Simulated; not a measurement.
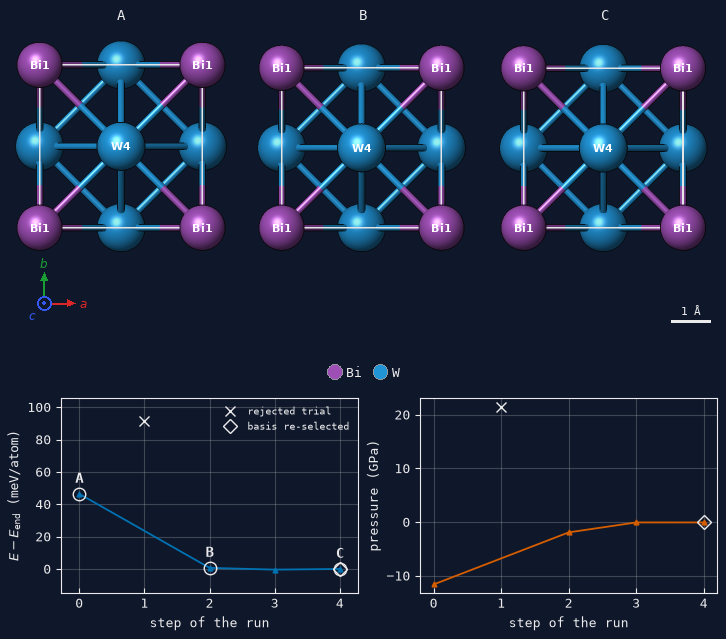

Frames of a relaxation of a crystal of BiW₃ (built on the Cu3Au (L1_2)_221 type) (coarse preliminary run), marked on the history of the run. A ball-and-stick model of the cell of the calculation, seen along the c axis.

Case: Cu3Au (L1_2) type (Pm-3m, No. 221).

Theory: DFT PBE, scalar-relativistic, plane waves, PAW. (plane-wave cutoff 420 eV; k-point mesh 4 × 4 × 4; occupations gaussian; smearing width 0.1 eV; no spin polarisation; cell and atoms relaxed; force threshold 0.04 eV/Å; at most 70 steps)

**Describe the path.**

The energy falls by 46.4 meV per atom in 2 accepted moves (4 points after the start). All forces vanish by symmetry, so only the cell relaxes. Pressure: −11.61 GPa at the start and −0.07 GPa at the end. The line search rejected the trial step at point 1 of the run, counted from 0. The SCF was repeated once at an unchanged geometry on a basis and grid sized afresh for the cell, which shifted the energy by 0.4 meV per atom at most. No atom moves by more than 0.005 Å relative to the cell. The drawn cell changes as follows: a = b = c 4.255 → 4.165 Å (−2.1 %); the volume changes by −6.2 %. Some distances before and after: Bi–W 3.009 → 2.945 Å, W–W 3.009 → 2.945 Å. The space group stays Pm-3m (No. 221). Energy changes below include the shifts from bases selected anew. From step 0 to 2: volume −5.4 %, energy −45.7 meV per atom. From step 2 to 4: volume −0.9 %, energy −0.7 meV per atom.

```json
{"step": "0", "E − E(0), meV/atom": "0.00", "pressure, GPa": "-11.61", "volume, Å³/atom": "19.255", "note": ""}
{"step": "1", "E − E(0), meV/atom": "44.76", "pressure, GPa": "21.51", "volume, Å³/atom": "16.574", "note": "rejected"}
{"step": "2", "E − E(0), meV/atom": "-45.75", "pressure, GPa": "-1.92", "volume, Å³/atom": "18.221", "note": ""}
{"step": "3", "E − E(0), meV/atom": "-46.83", "pressure, GPa": "-0.06", "volume, Å³/atom": "18.057", "note": ""}
{"step": "4", "E − E(0), meV/atom": "-46.42", "pressure, GPa": "-0.07", "volume, Å³/atom": "18.057", "note": "same geometry, new basis"}
```

Time and hardware: the PBE cell relaxation behind this (4 atoms in its input) took 8.1 s of wall time on one thread of Arm Neoverse V2, with a peak memory of 0.33 GiB. The command was `dft run input.yaml --threads 1 --pin off --max-ram 2560MiB --backend cpu --events-out ev --progress --plain --runs-dir out`. The host was shared, and the program was a development build.
